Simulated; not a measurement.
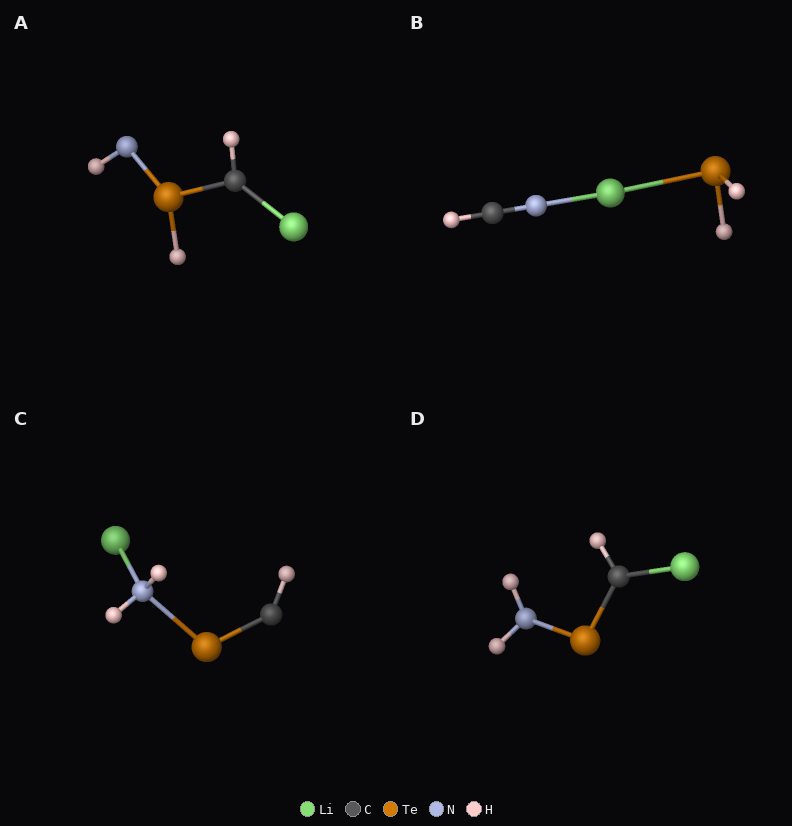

4 stationary structures of one formula. The species has charge +1 and is a spin singlet. Geometries: PBE0-D4/def2-TZVP. Electronic energies: PBE-D4/def2-TZVPP, without zero-point energy. No frequency run is at hand to confirm each as a minimum. Each is one conformer, not always the lowest.

**Which is lowest in energy, and by how much?**

B is lowest; D lies 40.7 kcal/mol above it (C1), C lies 51.0 kcal/mol above it (C1), A lies 122.4 kcal/mol above it (C1).

Cost: 4 timed runs behind this (PBE-D4/def2-TZVPP; inputs of 7 atoms) needed 1.5 to 2 s of wall time each, on 2 threads of Arm Neoverse V2. The hosts were shared with other jobs. The program was a development build.
